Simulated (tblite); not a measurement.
## Run report: C₅H₇As, relaxed scan

C₅H₇As, computed with GFN2-xTB relaxed scan under a harmonic restraint, gas phase (tblite 0.8.0).

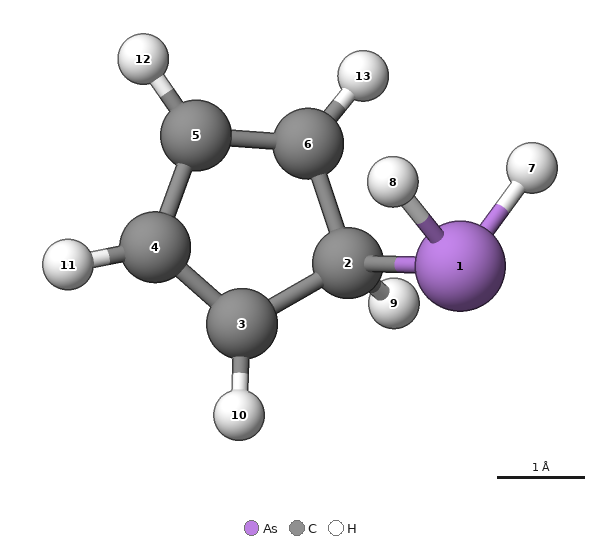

The structure (ball-and-stick view, seen at a tilt; atoms are numbered from 1 in the order of the input). Bond lengths as drawn: As–C 2.02 Å, As–H 1.50 to 1.51 Å, C–C 1.35 to 1.48 Å and C–H 1.08 to 1.09 Å.

## Input file
```
{"job": {"xc": "GFN2-xTB", "basis": "xTB", "coordinate": [["t", [7, 1, 6, 0], 0.3333333333333333], ["t", [1, 6, 7, 0], 0.3333333333333333], ["t", [6, 7, 1, 0], 0.3333333333333333]], "kind": "drive"}, "charge": 0, "multiplicity": 1}
As     1.565119     1.636477    -0.027006
C      0.463856     0.118280    -0.781310
C      0.805490    -1.099817    -0.010801
C     -0.263795    -1.473897     0.714998
C     -1.360215    -0.586345     0.430601
C     -0.962091     0.333544    -0.467693
H      0.679342     2.707407    -0.608031
H      0.793073     1.712097     1.254392
H      0.713167     0.080289    -1.844564
H      1.773677    -1.571819    -0.044459
H     -0.321033    -2.305749     1.395406
H     -2.338214    -0.673758     0.870966
H     -1.552764     1.123778    -0.900226
```

The first line tells a small driver script what to run in tblite; the rest is the geometry in Å.

Launch command:
```bash
OMP_NUM_THREADS=1 python <driver script> task.json out
```

## What the program printed
```
point  coordinate     E/eV
  0     44.800     -451.18927
  1     34.300     -450.65941
  2     22.200     -449.88076
  3      8.800     -448.95687
  4    -23.100     -449.77774
  5    -34.800     -450.59787
  6    -45.200     -451.15841
  7    -53.300     -451.35539
```

## Results in brief

| quantity | value |
| --- | --- |
| outcome | converged |
| hardware | 1 CPU thread, shared host |
| wall time | 1.4 s |
| peak memory | 0.19 GiB |

Hardware: one thread of Intel Xeon Platinum 8581C. The machine was shared with other jobs.
